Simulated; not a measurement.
# Calculations on Al16Si

## 1. Relaxation

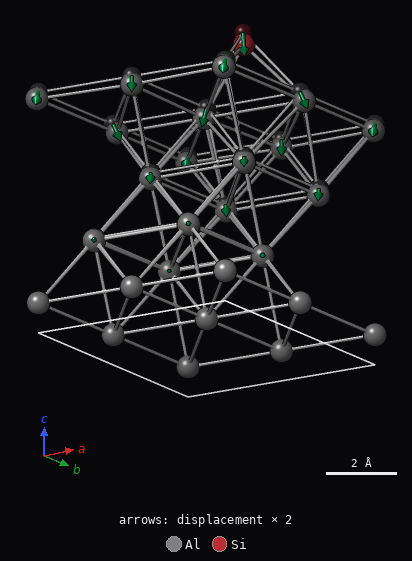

This is a constrained relaxation of a slab of composition Al₁₆Si. The starting structure is drawn faded, the final one solid; green arrows show the displacements, magnified 2 times.

Style: ball-and-stick. Shown: the cell of the calculation, outlined in the plane, without the vacuum, from a free direction.

It is Si on Al(111), set down by a guess. The run was meant to prepare an end point of a later path (adatom hop) calculation, from a guessed geometry; whether the relaxed structure still is that end point isn't judged here. 4 atoms are held fixed.

Theory: DFT LDA, scalar-relativistic, plane waves, PAW.

The input:
```yaml
crystal:
  lattice:
    - [5.727565, 0.0, 0.0]
    - [2.863782, 4.960217, 0.0]
    - [0.0, 0.0, 19.014806]
  atoms:
    - { symbol: Al, position: [0.0, 0.0, 0.0525906] }
    - { symbol: Al, position: [0.5, 0.0, 0.0525906] }
    - { symbol: Al, position: [0.0, 0.5, 0.0525906] }
    - { symbol: Al, position: [0.5, 0.5, 0.0525906] }
    - { symbol: Al, position: [0.1666667, 0.1666667, 0.1755615] }
    - { symbol: Al, position: [0.6666667, 0.1666667, 0.1755615] }
    - { symbol: Al, position: [0.1666667, 0.6666667, 0.1755615] }
    - { symbol: Al, position: [0.6666667, 0.6666667, 0.1755615] }
    - { symbol: Al, position: [-0.1666667, 0.3333333, 0.2985325] }
    - { symbol: Al, position: [0.3333333, 0.3333333, 0.2985325] }
    - { symbol: Al, position: [-0.1666667, 0.8333333, 0.2985325] }
    - { symbol: Al, position: [0.3333333, 0.8333333, 0.2985325] }
    - { symbol: Al, position: [0.0, 0.0, 0.4215034] }
    - { symbol: Al, position: [0.5, 0.0, 0.4215034] }
    - { symbol: Al, position: [0.0, 0.5, 0.4215034] }
    - { symbol: Al, position: [0.5, 0.5, 0.4215034] }
    - { symbol: Si, position: [0.8393144, 0.3200325, 0.5140629] }
basis:
  ecutwfc: 420.0
kpoints:
  mp_grid: { grid: [4, 4, 1] }
hamiltonian:
  xc: lda
scf:
  occupations: { method: gaussian, width: 0.05 }
  lower_state_search: "off"
relax:
  f_tol: 0.03
  max_steps: 60
  adjacent_minimum: "off"
  constraints: [{ sites: [0, 1, 2, 3] }]
```

Run as
```bash
dft run input.yaml --threads 2 --pin off --max-ram 5120MiB --backend cpu --events-out ev --progress --plain --runs-dir out
```

**Describe the change and its energy.**

The energy falls by 0.335 eV per cell of the calculation in 3 geometry steps. The largest force component goes from 1.2 to 0.023 eV/Å. The atom that moves furthest is Si17 (0.38 Å along the normal (−c)). By element the largest moves are Si 0.38 Å, Al 0.32 Å. The cell stays as it was. Some distances before and after: Al13–Al15 2.864 → 3.075 Å, Al13–Al15 (another image) 2.864 → 2.652 Å, Al15–Al16 2.864 → 3.064 Å, Al15–Al16 (another image) 2.864 → 2.664 Å. Among the angles between lasting bonds that change: Al15–Si17–Al16 71.9° → 78.1°, Al13–Si17–Al15 73.1° → 78.6°. Cost: 14 s on 2 threads of Intel(R) Xeon(R) 6975P-C (Granite Rapids), on a shared host, peak memory 0.7 GiB.

Limits of the set-up: the periodic images lie only 5.7 Å apart, so the values are limited by the cell's size.

## 2. Relaxation

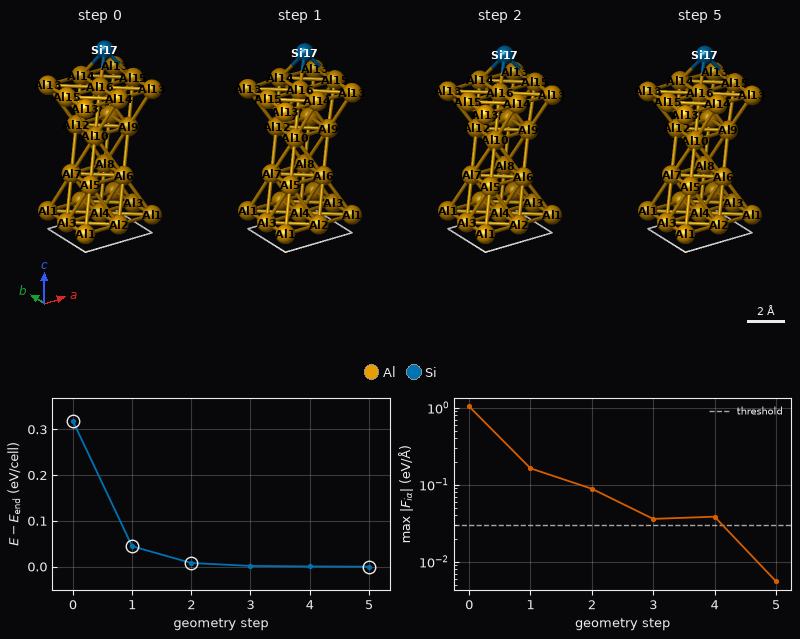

Frames of a constrained relaxation of a slab of composition Al16Si, marked on the history of the run. The picture is a ball-and-stick view of the cell of the calculation, outlined in the plane, without the vacuum, seen slightly off an axis.

It is Si on Al(111), set down by a guess. The run was meant to prepare an end point of a later path (adatom hop) calculation, from a guessed geometry; whether the relaxed structure still is that end point isn't judged here. 4 atoms are held fixed.

Theory: DFT LDA, scalar-relativistic, plane waves, PAW. Settings: plane-wave cutoff 420 eV; k-point mesh 4 × 4 × 1; occupations gaussian; smearing width 0.05 eV; no spin polarisation; atoms relaxed in a fixed cell; force threshold 0.03 eV/Å; at most 60 steps.

Q: What happens along the run?

A: The atom that moves furthest is an Al atom (0.34 Å along the normal (−c)). Largest moves by element: Al 0.34 Å, Si 0.30 Å. The lattice vectors keep their values. Among the contacts that change: Al–Al 2.864 → 3.010 Å, Al–Al 2.864 → 2.724 Å, Al–Al 2.864 → 2.746 Å, Al–Al 2.864 → 2.781 Å. The energy falls by 0.318 eV per cell of the calculation in 5 geometry steps. The largest force component left free by the constraints goes from 1 to 0.0056 eV/Å. From step 0 to 1: an Al atom moves most (0.19 Å), energy −0.274 eV per cell of the calculation. From step 1 to 2: Al atoms move most (0.14 Å), energy −36.6 meV per cell of the calculation. From step 2 to 5: Al atoms move most (0.04 Å), energy −8.0 meV per cell of the calculation.

Limits of the set-up: the periodic images lie only 5.7 Å apart, so the values are limited by the cell's size.

## 3. Path

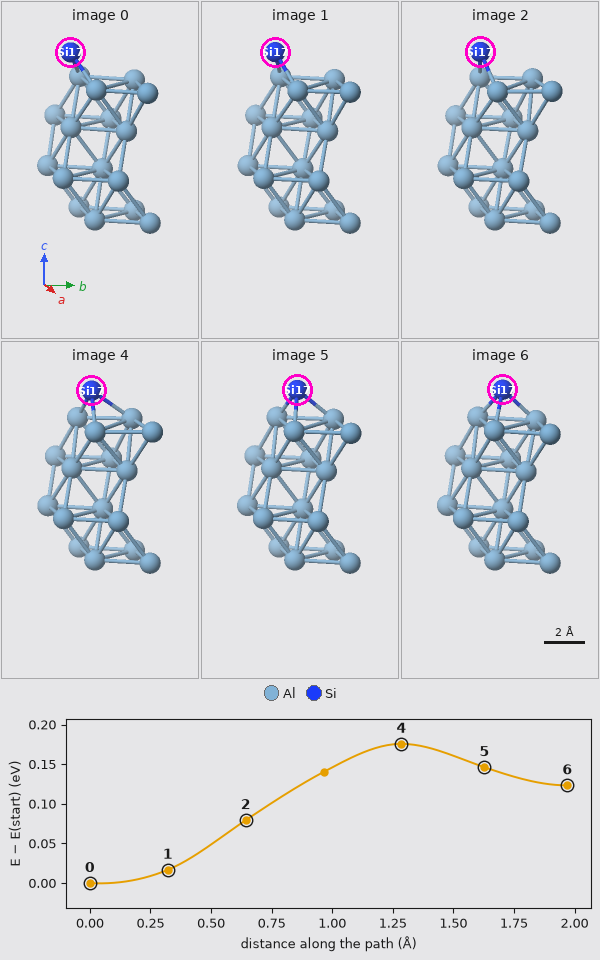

A search for the minimum-energy path of Si on Al(111) (17 atoms in the cell) by the nudged elastic band. Images are numbered from 0 (start) to 6 (end). A ball-and-stick model of the simulation cell, with the vacuum cut short (origin moved), seen slightly off an axis. The moving atom is ringed, with any periodic copies. Bonds to atoms that aren't drawn are left out.

Computed with DFT LDA, scalar-relativistic, plane waves, PAW. Settings: plane-wave cutoff 420 eV; k-point mesh 4 × 4 × 1; Gaussian smearing 0.05 eV; 4 atoms held fixed; 5 movable images; climbing image; force threshold 0.05 eV/Å; iteration limit 80; optimiser L-BFGS; starting path by image-dependent pair potential.

Q: Read off the barrier and say what moves.

A: The highest point, image 4, lies 0.176 eV above the start and 0.052 eV above the end; the end is at +0.123 eV relative to the start. The Si atom travels furthest, 1.68 Å from end to end, on a straight line. At the highest image its nearest neighbour (Al) is 2.38 Å away, against 2.42 Å at the start, and the surrounding atoms stand up to 0.20 Å off the mean of their end positions. The band converged in 11 iterations, with a climbing image at the top.

Limits of the set-up: the periodic images lie only 5.7 Å apart, so the values are limited by the cell's size.

The run took 5.4 min on 2 threads of Intel(R) Xeon(R) 6975P-C (Granite Rapids), with other jobs on the host, peak memory 1.5 GiB.
